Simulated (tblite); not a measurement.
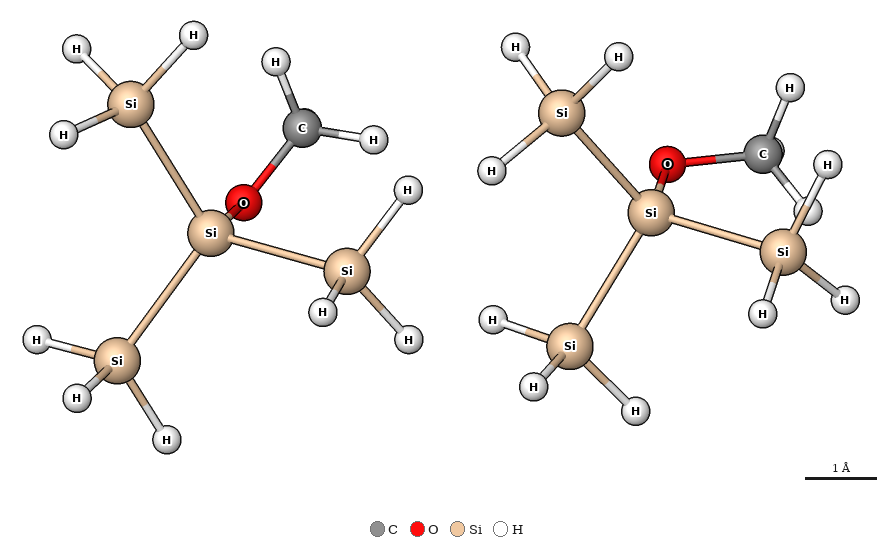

Two geometries of CH12OSi4, drawn at one scale. One is the start of a relaxation, the other its converged end. The picture is a ball-and-stick view, seen at a tilt.

All numbers below come from tblite 0.8.0, GFN2-xTB geometry optimisation, gas phase. 

### Which geometry has the lower energy?

The left one is the relaxed one. The largest moves after the best rigid fit, 1.04 Å, are those of H atoms. By element the largest moves are H 1.04 Å, O 0.63 Å, C 0.43 Å, Si 0.39 Å. Among the contacts that change: Si–Si 2.210 → 2.347 Å, Si–Si 2.233 → 2.347 Å, Si–Si 2.248 → 2.322 Å, O–Si 1.712 → 1.653 Å. Bond angles that change, for instance: C–O–Si 111.7° → 126.7°, Si–Si–H 105.1° → 116.0°, Si–Si–H 105.9° → 115.6°. Groups turn about O–Si by about 60°, C–O by about 30°. After 132 geometry steps the energy has fallen by 0.892 eV. The run took 2.2 s on 1 thread of Intel(R) Xeon(R) Platinum 8259CL CPU @ 2.50GHz (shared host).
